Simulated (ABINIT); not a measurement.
# Positron calculation, with input and output: SiF (part 1 of 2)

SiF (Pm-3m, 2 atoms in the cell), computed with Kohn-Sham DFT of a periodic cell, LDA, JTH PAW LDA v2.0, no spin polarisation (ABINIT 10.8.3).

The structure was built on a prototype by a generator; it need not be a known phase. The geometry was changed: volume scaled by 0.92.

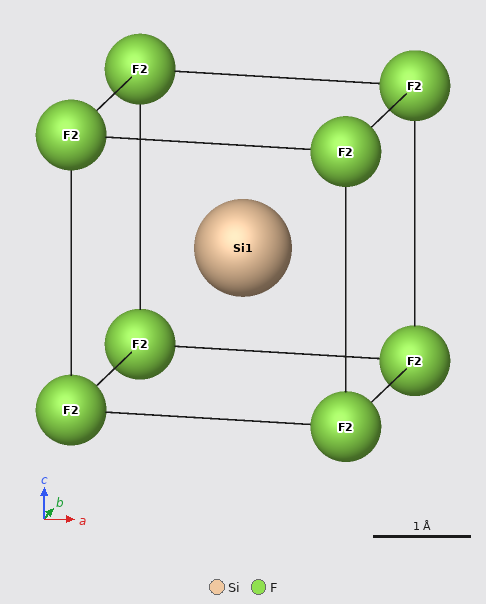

*The input geometry (ball-and-stick view of the cell of the calculation, seen slightly off an axis; atoms are numbered from 1 in the order of the input). An atom can appear more than once, as a periodic image.*

The input
```
# Datasets
ndtset 2

# Pseudopotentials
pp_dirpath "./"
pseudos "Si.LDA_PW-JTH.xml, F.LDA_PW-JTH.xml"

# Structure
acell 2.9455825191 2.9455825191 2.9455825191 Angstrom
rprim
     1.0000000000     0.0000000000     0.0000000000
     0.0000000000     1.0000000000     0.0000000000
     0.0000000000     0.0000000000     1.0000000000
ntypat 2
znucl 14 9
natom 2
typat 1 2
chkprim 0
chksymtnons 0
tolsym 1.0e-6
xred
            1/2            1/2            1/2
            0.0            0.0            0.0

# Plane-wave basis
ecut 23.0
pawecutdg 45.0

# Exchange and correlation
ixc 7

# SCF cycle
nstep 80

# Output
iomode 3
prteig 0
prtebands 0
prtwf 0

# Dataset 1: electrons
kptopt1 1
ngkpt1 6 6 6
nshiftk1 1
shiftk1 0.0 0.0 0.0
nband1 10
occopt1 3
tsmear1 0.05 eV
tolvrs1 1.0e-10
prtden1 1

# Dataset 2: positron in the electrons' density
positron2 1
ixcpositron2 3
getden2 1
kptopt2 0
nkpt2 1
kpt2 0.0 0.0 0.0
nband2 1
occopt2 2
occ2 1.0
posocc2 1.0
toldfe2 1.0e-7
nline2 10
nnsclo2 2
optforces2 0
optstress2 0
prtden2 0
```

Launch command:
```bash
abinit run.abi > log 2>&1
```

What the program printed
```
.Version 10.8.3 of ABINIT
 DATASET    1 : space group Pm -3 m (#221); Bravais cP (primitive cubic)
================================================================================
 Values of the parameters that define the memory need for DATASET  1.
     intxc =       0    ionmov =       0      iscf =      17    lmnmax =       8
     lnmax =       4     mgfft =      27  mpssoang =       2    mqgrid =    3001
     natom =       2  nloc_mem =       2    nspden =       1   nspinor =       1
    nsppol =       1      nsym =      48    n1xccc =       1    ntypat =       2
    occopt =       3   xclevel =       1
       mpw =         931          nfft =       19683          nkpt =          20
 PAW method is used; the additional fine FFT grid is defined by:
   mgfftf=        36    nfftf =     46656
================================================================================
================================================================================

 DATASET    2 : space group Pm -3 m (#221); Bravais cP (primitive cubic)
================================================================================
 Values of the parameters that define the memory need for DATASET  2.
     intxc =       0    ionmov =       0      iscf =      17    lmnmax =       8
     lnmax =       4     mgfft =      27  mpssoang =       2    mqgrid =    3001
     natom =       2  nloc_mem =       2    nspden =       1   nspinor =       1
    nsppol =       1      nsym =      48    n1xccc =       1    ntypat =       2
    occopt =       2   xclevel =       1
       mpw =         463          nfft =       19683          nkpt =           1
 PAW method is used; the additional fine FFT grid is defined by:
   mgfftf=        36    nfftf =     46656
================================================================================
================================================================================

--------------------------------------------------------------------------------
------------- Echo of variables that govern the present computation ------------
--------------------------------------------------------------------------------
 -outvars: echo values of preprocessed input variables --------
            acell      5.5663442424E+00  5.5663442424E+00  5.5663442424E+00 Bohr
              amu      2.80855000E+01  1.89984032E+01
          chkprim           0
      chksymtnons           0
             ecut      2.30000000E+01 Hartree
           getden1          0
           getden2          1
              ixc           7
      ixcpositron1          1
      ixcpositron2          3
           jdtset        1    2
           kptopt1          1
           kptopt2          0
         kptrlatt        6    0    0      0    6    0      0    0    6
          kptrlen1     3.33980655E+01
          kptrlen2     3.00000000E+01
            natom           2
            nband1         10
            nband2          1
           ndtset           2
            ngfft          27      27      27
          ngfftdg          36      36      36
             nkpt1         20
             nkpt2          1
            nline1          4
            nline2         10
           nnsclo1          0
           nnsclo2          2
            nstep          80
             nsym          48
           ntypat           2
           occopt1          3
           occopt2          2
        optforces1          2
        optforces2          0
        optstress1          1
        optstress2          0
        pawecutdg      4.50000000E+01 Hartree
         positron1          0
         positron2          1
           prtden1          1
           prtden2          0
        prtebands           0
           prteig           0
            prtwf           0
           shiftk1     0.00000000E+00  0.00000000E+00  0.00000000E+00
           shiftk2     5.00000000E-01  5.00000000E-01  5.00000000E-01
          spgroup         221
           toldfe1     0.00000000E+00 Hartree
           toldfe2     1.00000000E-07 Hartree
           tolsym      1.00000000E-06
           tolvrs1     1.00000000E-10
           tolvrs2     0.00000000E+00
           tsmear1     1.83746611E-03 Hartree
           tsmear2     1.00000000E-02 Hartree
            typat      1  2
           useylm           1
           xangst      1.4727912595E+00  1.4727912595E+00  1.4727912595E+00
                       0.0000000000E+00  0.0000000000E+00  0.0000000000E+00
            xcart      2.7831721212E+00  2.7831721212E+00  2.7831721212E+00
                       0.0000000000E+00  0.0000000000E+00  0.0000000000E+00
             xred      5.0000000000E-01  5.0000000000E-01  5.0000000000E-01
                       0.0000000000E+00  0.0000000000E+00  0.0000000000E+00
            znucl       14.00000    9.00000

================================================================================

 chkinp: Checking input parameters for consistency, jdtset=   1.

 chkinp: Checking input parameters for consistency, jdtset=   2.

================================================================================
== DATASET  1 ==================================================================

--- !DatasetInfo
iteration_state: {dtset: 1, }
dimensions: {natom: 2, nkpt: 20, mband: 10, nsppol: 1, nspinor: 1, nspden: 1, mpw: 931, }
cutoff_energies: {ecut:  23.0, pawecutdg:  45.0, }
electrons: {nelect:   1.10000000E+01, charge:   0.00000000E+00, occopt:   3.00000000E+00, tsmear:   1.83746611E-03, }
meta: {optdriver: 0, ionmov: 0, optcell: 0, iscf: 17, paral_kgb: 0, }
...

 Exchange-correlation functional for the present dataset will be:
  LDA: Perdew-Wang 92 LSD fit to Ceperley-Alder data - ixc=7
  J.P.Perdew and Y.Wang, PRB 45, 13244 (1992)

 Real(R)+Recip(G) space primitive vectors, cartesian coordinates (Bohr,Bohr^-1):
 R(1)=  5.5663442  0.0000000  0.0000000  G(1)=  0.1796511  0.0000000  0.0000000
 R(2)=  0.0000000  5.5663442  0.0000000  G(2)=  0.0000000  0.1796511  0.0000000
 R(3)=  0.0000000  0.0000000  5.5663442  G(3)=  0.0000000  0.0000000  0.1796511
 Unit cell volume ucvol=  1.7246866E+02 bohr^3
 Angles (23,13,12)=  9.00000000E+01  9.00000000E+01  9.00000000E+01 degrees

 Coarse grid specifications (used for wave-functions):

 getcut: wavevector=  0.0000  0.0000  0.0000  ngfft=  27  27  27
         ecut(hartree)=     23.000   => boxcut(ratio)=   2.16359

 Fine grid specifications (used for densities):

 getcut: wavevector=  0.0000  0.0000  0.0000  ngfft=  36  36  36
         ecut(hartree)=     45.000   => boxcut(ratio)=   2.14171

--- Pseudopotential description ------------------------------------------------
- pspini: atom type   1  psp file is ./Si.LDA_PW-JTH.xml
 Pseudopotential format is: paw10
 basis_size (lnmax)=  4 (lmn_size=  8), orbitals=   0   0   1   1
 Spheres core radius: rc_sph= 1.90944987
 Shapefunction is BESSEL type: shapef(r,l)=aa(1,l)*jl(q(1,l)*r)+aa(2,l)*jl(q(2,l)*r)
 Radius for shape functions =  1.60149249
 Compensation charge density is not taken into account in XC energy/potential

- pspini: atom type   2  psp file is ./F.LDA_PW-JTH.xml
 Pseudopotential format is: paw10
 basis_size (lnmax)=  4 (lmn_size=  8), orbitals=   0   0   1   1
 Spheres core radius: rc_sph= 1.40288605
 Shapefunction is SIN type: shapef(r)=[sin(pi*r/rshp)/(pi*r/rshp)]**2
 Radius for shape functions =  1.20455331
 Compensation charge density is not taken into account in XC energy/potential

   1.05221088E+02                                ecore*ucvol(ha*bohr**3)
--------------------------------------------------------------------------------

================================================================================

--- !BeginCycle
iteration_state: {dtset: 1, }
solver: {iscf: 17, nstep: 80, nline: 4, wfoptalg: 10, }
tolerances: {tolvrs: 1.00E-10, }
...

     iter   Etot(hartree)      deltaE(h)  residm     nres2
 ETOT  1  -28.324341430033    -2.832E+01 1.515E-01 7.654E+00
 ETOT  2  -28.344393387980    -2.005E-02 9.468E-03 1.032E+01
 ETOT  3  -28.331426901719     1.297E-02 1.697E-03 2.386E-01
 ETOT  4  -28.331362494932     6.441E-05 4.620E-04 4.840E-02
 ETOT  5  -28.331301923043     6.057E-05 1.741E-04 3.437E-03
 ETOT  6  -28.331299167782     2.755E-06 3.621E-05 2.922E-05
 ETOT  7  -28.331299546430    -3.786E-07 2.575E-05 7.737E-06
 ETOT  8  -28.331299553112    -6.682E-09 5.394E-06 5.333E-07
 ETOT  9  -28.331299555105    -1.994E-09 5.826E-06 2.145E-07
 ETOT 10  -28.331299554942     1.639E-10 6.447E-06 6.617E-09
 ETOT 11  -28.331299554963    -2.160E-11 6.941E-06 2.946E-10
 ETOT 12  -28.331299554966    -2.913E-12 7.721E-06 3.374E-11

 At SCF step   12       nres2   =  3.37E-11 < tolvrs=  1.00E-10 =>converged.

 Cartesian components of stress tensor (hartree/bohr^3)
  sigma(1 1)= -2.35403452E-05  sigma(3 2)=  0.00000000E+00
  sigma(2 2)= -2.35403452E-05  sigma(3 1)=  0.00000000E+00
  sigma(3 3)= -2.35403452E-05  sigma(2 1)=  0.00000000E+00

--- !ResultsGS
iteration_state: {dtset: 1, }
comment   : Summary of ground state results
lattice_vectors:
- [  5.5663442,   0.0000000,   0.0000000, ]
- [  0.0000000,   5.5663442,   0.0000000, ]
- [  0.0000000,   0.0000000,   5.5663442, ]
lattice_lengths: [   5.56634,    5.56634,    5.56634, ]
lattice_angles: [ 90.000,  90.000,  90.000, ] # degrees, (23, 13, 12)
lattice_volume:   1.7246866E+02
convergence: {deltae: -2.913E-12, res2:  3.374E-11, residm:  7.721E-06, diffor: null, }
etotal    :  -2.83312996E+01
entropy   :   0.00000000E+00
fermie    :   2.33690397E-01
cartesian_stress_tensor: # hartree/bohr^3
- [ -2.35403452E-05,   0.00000000E+00,   0.00000000E+00, ]
- [  0.00000000E+00,  -2.35403452E-05,   0.00000000E+00, ]
- [  0.00000000E+00,   0.00000000E+00,  -2.35403452E-05, ]
pressure_GPa:   6.9258E-01
xred      :
- [  5.0000E-01,   5.0000E-01,   5.0000E-01, Si]
- [  0.0000E+00,   0.0000E+00,   0.0000E+00,  F]
cartesian_forces: # hartree/bohr
- [ -0.00000000E+00,  -0.00000000E+00,  -0.00000000E+00, ]
- [ -0.00000000E+00,  -0.00000000E+00,  -0.00000000E+00, ]
force_length_stats: {min:   0.00000000E+00, max:   0.00000000E+00, mean:   0.00000000E+00, }
...

 Integrated electronic density in atomic spheres:
 ------------------------------------------------
 Atom  Sphere_radius  Integrated_density
    1        1.90945          1.36342720
    2        1.40289          5.58111081

================================================================================

 ----iterations are completed or convergence reached----

 Mean square residual over all n,k,spin=   39.382E-09; max=  77.213E-07
 reduced coordinates (array xred) for    2 atoms
       0.500000000000      0.500000000000      0.500000000000
       0.000000000000      0.000000000000      0.000000000000
 rms dE/dt=  0.0000E+00; max dE/dt=  0.0000E+00; dE/dt below (all hartree)
    1       0.000000000000      0.000000000000      0.000000000000
    2       0.000000000000      0.000000000000      0.000000000000

 cartesian coordinates (angstrom) at end:
    1      1.47279125955000     1.47279125955000     1.47279125955000
    2      0.00000000000000     0.00000000000000     0.00000000000000

 cartesian forces (hartree/bohr) at end:
    1     -0.00000000000000    -0.00000000000000    -0.00000000000000
    2     -0.00000000000000    -0.00000000000000    -0.00000000000000
 frms,max,avg= 0.0000000E+00 0.0000000E+00   0.000E+00  0.000E+00  0.000E+00 h/b
```

Timing: the ABINIT run behind this (2 atoms in its input) took 7.5 s of wall time on one thread of AMD EPYC 7R43 (Zen 3). The host was shared with other jobs.
